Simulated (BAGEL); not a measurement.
# CH5BFO− (SMILES C[BH-](O)F): PBE0/6-311+G(d,p) (density fitting with qzvpp-jkfit)

Aim: the energy change on altering one bond length of CH5BFO− at PBE0/6-311+G** (density fitting with qzvpp-jkfit), from 2 runs. 

Program for the calculation: BAGEL 1.2.2.

### Step 1. Starting point

CH5BFO− has 9 atoms, charge -1, and is taken as a singlet. As SMILES, `C[BH-](O)F`. Geometry: relaxed at GFN2-xTB. This is one conformer, not always the lowest.

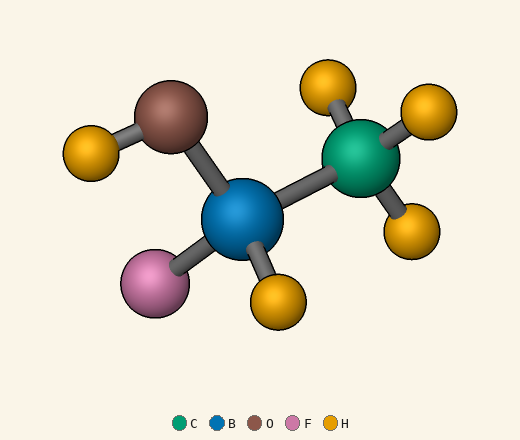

The structure, seen from a chosen angle (carbon teal, boron blue, oxygen brown, fluorine pink, hydrogen amber).

### Step 2. The energy at PBE0/6-311+G(d,p) (density fitting with qzvpp-jkfit)

Contents of dft.json:

```json
{ "bagel": [

{
  "title": "molecule",
  "basis": "6-311+gss.json",
  "df_basis": "qzvpp-jkfit",
  "angstrom": "true",
  "geometry": [
    { "atom": "C", "xyz": [      -0.514550,       0.758990,      -0.631140 ] },
    { "atom": "B", "xyz": [       0.277390,      -0.485140,       0.087140 ] },
    { "atom": "O", "xyz": [       0.819160,      -0.054490,       1.397570 ] },
    { "atom": "F", "xyz": [      -0.659630,      -1.585220,       0.327010 ] },
    { "atom": "H", "xyz": [      -0.967480,       0.449140,      -1.574770 ] },
    { "atom": "H", "xyz": [      -1.309970,       1.147560,       0.004940 ] },
    { "atom": "H", "xyz": [       0.166530,       1.583190,      -0.845590 ] },
    { "atom": "H", "xyz": [       1.164420,      -0.956320,      -0.640040 ] },
    { "atom": "H", "xyz": [       1.024130,      -0.857700,       1.874880 ] }
  ]
},

{ "title": "ks", "xc_func": "pbe0", "charge": -1 },

{ "title": "print", "file": "orbitals.molden", "orbitals": "true" }

]}
```

The basis set 6-311+G** is read from a file made from the Basis Set Exchange's data (not shown).

Launch:

```sh
$ BAGEL_NUM_THREADS=1 BAGEL dft.json > dft.out
```

What it wrote:

```text
* using 1 threads per process

  ===============================================================
  ===============================================================

  *** Geometry ***

  { "atom" : "C", "xyz" : [     -0.972359,      1.434283,     -1.192682 ] },
  { "atom" : "B", "xyz" : [      0.524191,     -0.916782,      0.164671 ] },
  { "atom" : "O", "xyz" : [      1.547988,     -0.102971,      2.641025 ] },
  { "atom" : "F", "xyz" : [     -1.246520,     -2.995632,      0.617959 ] },
  { "atom" : "H", "xyz" : [     -1.828272,      0.848752,     -2.975884 ] },
  { "atom" : "H", "xyz" : [     -2.475485,      2.168574,      0.009335 ] },
  { "atom" : "H", "xyz" : [      0.314696,      2.991796,     -1.597934 ] },
  { "atom" : "H", "xyz" : [      2.200435,     -1.807183,     -1.209500 ] },
  { "atom" : "H", "xyz" : [      1.935325,     -1.620818,      3.543010 ] },

  Number of auxiliary basis functions:      394

  Since a DF basis is specified, we compute 2- and 3-index integrals:
    o Being stored without compression. Storage requirement is 0.044 GB

  Number of basis functions:      118
  Number of electrons      :       33

    * METHOD: MOLECULE                             0.21

  *** Kohn-Sham DFT ***

    * Removing 16683 points whose weight is below 1.00e-10
    * Grid points: 117471

  === Nuclear Repulsion ===
   116.8775406444

       - DIIS with orbital gradients will be used.

  === KS iteration (pbe0 / 6-311+gss.json) ===
      0       -189.62775325          0.20483614           0.43
      1       -164.56067128          0.14826148           0.41
      2       -195.54946148          0.18600404           0.41
      3       -219.85574609          0.13320630           0.41
      4       -226.73941559          0.12388326           0.42
      5       -226.00765639          0.14207635           0.42
      6       -225.66103077          0.14175777           0.41
      7       -146.53837135          0.18630830           0.42
      8       -239.35513793          0.06657824           0.42
      9       -240.52660401          0.03185870           0.42
     10       -240.78140265          0.02259921           0.42
     11       -240.92159280          0.01161597           0.44
     12       -240.97178052          0.00284547           0.43
     13       -240.97510381          0.00094787           0.42
     14       -240.97540381          0.00036525           0.43
     15       -240.97544386          0.00013907           0.43
     16       -240.97544990          0.00005150           0.42
     17       -240.97545079          0.00001335           0.43
     18       -240.97545084          0.00000564           0.42
     19       -240.97545085          0.00000063           0.41
     20       -240.97545085          0.00000029           0.42
     21       -240.97545085          0.00000016           0.42
     22       -240.97545085          0.00000006           0.42
     23       -240.97545085          0.00000001           0.43
    * SCF iteration converged.

    * Permanent dipole moment:
           (    0.154260,     0.003321,    -0.223104) a.u.

    * METHOD: KS                                  10.84

    * METHOD: PRINT                                0.04

  ===============================================================
```

Wall time 11 s (1 thread of Arm Neoverse V1, shared host); peak memory 0.61 GiB.

### Step 3. The distorted shape

Contents of calc.json:

```json
{ "bagel" : [

{
  "title" : "molecule",
  "basis" : "6-311+gss.json",
  "df_basis" : "qzvpp-jkfit",
  "angstrom" : true,
  "geometry" : [
    { "atom" : "C", "xyz" : [   -0.373966,    0.924038,   -0.667128 ] },
    { "atom" : "B", "xyz" : [    0.417974,   -0.320092,    0.051152 ] },
    { "atom" : "O", "xyz" : [    0.959744,    0.110558,    1.361582 ] },
    { "atom" : "F", "xyz" : [   -0.659630,   -1.585220,    0.327010 ] },
    { "atom" : "H", "xyz" : [   -0.826896,    0.614188,   -1.610758 ] },
    { "atom" : "H", "xyz" : [   -1.169386,    1.312608,   -0.031048 ] },
    { "atom" : "H", "xyz" : [    0.307114,    1.748238,   -0.881578 ] },
    { "atom" : "H", "xyz" : [    1.305004,   -0.791272,   -0.676028 ] },
    { "atom" : "H", "xyz" : [    1.164714,   -0.692652,    1.838892 ] }
  ]
},
{ "title" : "ks", "xc_func" : "pbe0", "charge" : -1 },
{ "title" : "print", "file" : "orbitals.molden", "orbitals" : true }

]}
```

The basis set 6-311+G** is read from a file made from the Basis Set Exchange's data (not shown).

Launch:

```sh
$ BAGEL_NUM_THREADS=1 BAGEL calc.json > calc.out
```

What it wrote:

```text
* using 1 threads per process

  ===============================================================
  ===============================================================

  *** Geometry ***

  { "atom" : "C", "xyz" : [     -0.706693,      1.746179,     -1.260689 ] },
  { "atom" : "B", "xyz" : [      0.789856,     -0.604886,      0.096663 ] },
  { "atom" : "O", "xyz" : [      1.813653,      0.208924,      2.573017 ] },
  { "atom" : "F", "xyz" : [     -1.246520,     -2.995632,      0.617959 ] },
  { "atom" : "H", "xyz" : [     -1.562607,      1.160647,     -3.043891 ] },
  { "atom" : "H", "xyz" : [     -2.209819,      2.480470,     -0.058672 ] },
  { "atom" : "H", "xyz" : [      0.580361,      3.303691,     -1.665941 ] },
  { "atom" : "H", "xyz" : [      2.466100,     -1.495287,     -1.277508 ] },
  { "atom" : "H", "xyz" : [      2.200990,     -1.308923,      3.475002 ] },

  Number of auxiliary basis functions:      394

  Since a DF basis is specified, we compute 2- and 3-index integrals:
    o Being stored without compression. Storage requirement is 0.044 GB

  Number of basis functions:      118
  Number of electrons      :       33

    * METHOD: MOLECULE                             0.21

  *** Kohn-Sham DFT ***

    * Removing 16348 points whose weight is below 1.00e-10
    * Grid points: 117806

  === Nuclear Repulsion ===
   112.3867576533

       - DIIS with orbital gradients will be used.

  === KS iteration (pbe0 / 6-311+gss.json) ===
      0       -190.61535174          0.20501707           0.44
      1       -165.98284067          0.14531374           0.43
      2       -196.60087278          0.18230840           0.43
      3       -220.61347198          0.12989144           0.45
      4       -227.25075554          0.11472379           0.43
      5       -231.33204400          0.12669685           0.44
      6       -228.48608390          0.14144672           0.43
      7       -153.97985821          0.19357881           0.44
      8       -240.77608162          0.01954153           0.44
      9       -240.90744544          0.01199273           0.44
     10       -240.94135018          0.00801857           0.43
     11       -240.96378634          0.00187995           0.43
     12       -240.96490767          0.00111303           0.43
     13       -240.96539188          0.00018396           0.43
     14       -240.96539605          0.00015571           0.44
     15       -240.96540451          0.00001377           0.42
     16       -240.96540458          0.00000523           0.42
     17       -240.96540459          0.00000329           0.42
     18       -240.96540459          0.00000028           0.42
     19       -240.96540459          0.00000017           0.42
     20       -240.96540459          0.00000005           0.43
     21       -240.96540459          0.00000001           0.43
     22       -240.96540459          0.00000001           0.43
    * SCF iteration converged.

    * Permanent dipole moment:
           (   -0.115557,    -0.348373,    -0.156840) a.u.

    * METHOD: KS                                  10.67

    * METHOD: PRINT                                0.04

  ===============================================================
```

Run time: 11 s. Hardware: 1 thread of Arm Neoverse V1, shared host; peak memory 0.61 GiB.

### Step 4. What came out

At PBE0/6-311+G** (density fitting with qzvpp-jkfit):

| quantity | value |
| --- | --- |
| first shape: total energy | -240.97545 Eh |
| first shape: HOMO energy | -1.42 eV |
| first shape: LUMO energy | 3.99 eV |
| first shape: HOMO–LUMO gap (to an unbound level, set by the basis) | 5.42 eV |
| distorted shape: total energy | -240.96540 Eh |
| distorted shape: HOMO energy | -1.83 eV |
| distorted shape: LUMO energy | 3.93 eV |
| distorted shape: HOMO–LUMO gap (to an unbound level, set by the basis) | 5.76 eV |
| energy change with the B2–F4 bond stretched from 1.465 to 1.685 Å | 0.273 eV |

What this shows: With the B2–F4 bond stretched from 1.465 to 1.685 Å the energy rises by 0.27 eV (26.4 kJ/mol). The first shape isn't relaxed at this level, so the change isn't measured from a minimum.
